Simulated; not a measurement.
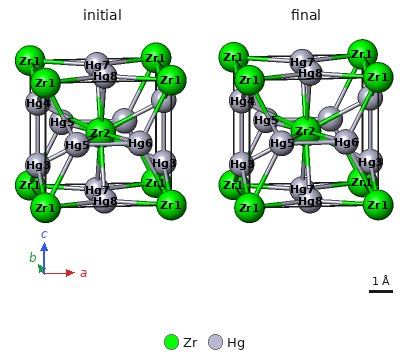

The structure of crystalline ZrHg3 (built on the A15_223 type) (coarse preliminary run) before (left) and after (right) a relaxation, at one scale.

Style: ball-and-stick. Shown: the cell of the calculation, from a free direction.

Case: A15 type (Pm-3n, No. 223).

Method: DFT PBE, scalar-relativistic, plane waves, PAW.

Input
```yaml
crystal:
  lattice:
    - [5.5864932339, 0.0, 0.0]
    - [0.0, 5.5864932339, 0.0]
    - [0.0, 0.0, 5.5864932339]
  atoms:
    - { symbol: Zr, position: [0.0, 0.0, 0.0] }
    - { symbol: Zr, position: [0.5, 0.5, 0.5] }
    - { symbol: Hg, position: [0.0, 0.5, 0.25] }
    - { symbol: Hg, position: [0.0, 0.5, 0.75] }
    - { symbol: Hg, position: [0.25, 0.0, 0.5] }
    - { symbol: Hg, position: [0.75, 0.0, 0.5] }
    - { symbol: Hg, position: [0.5, 0.75, 0.0] }
    - { symbol: Hg, position: [0.5, 0.25, 0.0] }
basis:
  ecutwfc: 420
kpoints:
  mp_grid: { grid: [4, 4, 4] }
hamiltonian:
  xc: pbe
scf:
  occupations: { method: gaussian, width: 0.1 }
  lower_state_search: "off"
output:
  forces: true
  stress: true
  eigenvalues: true
relax:
  adjacent_minimum: "off"
  f_tol: 0.04
  max_steps: 70
  cell: { stress_tol: 0.4 }
```

Run as
```bash
dft run input.yaml --threads 1 --pin off --max-ram 2560MiB --backend cpu --events-out ev --progress --plain --runs-dir out
```

What changed between the two?

The atoms keep their places relative to the cell (all moves are under 0.005 Å). The drawn cell changes as follows: a = b = c 5.586 → 5.711 Å (+2.2 %); the volume changes by +6.8 %. Some distances before and after: Zr1–Hg3 3.123 → 3.192 Å, Hg3–Hg4 2.793 → 2.855 Å. The space group stays Pm-3n (No. 223). After 1 accepted move (3 points after the start) the energy has fallen by 0.162 eV per cell of the calculation. All forces vanish by symmetry, so only the cell relaxes. Pressure: 5.12 GPa at the start and −0.38 GPa at the end. The line search rejected the trial step at point 1 of the run. At 1 point the geometry stayed and the basis and grid were re-selected for the new cell (energy shift of 3.2 meV per cell of the calculation at most each time). The run took 53 s on 1 thread of Arm Neoverse V1 (shared host), peak memory 0.49 GiB.
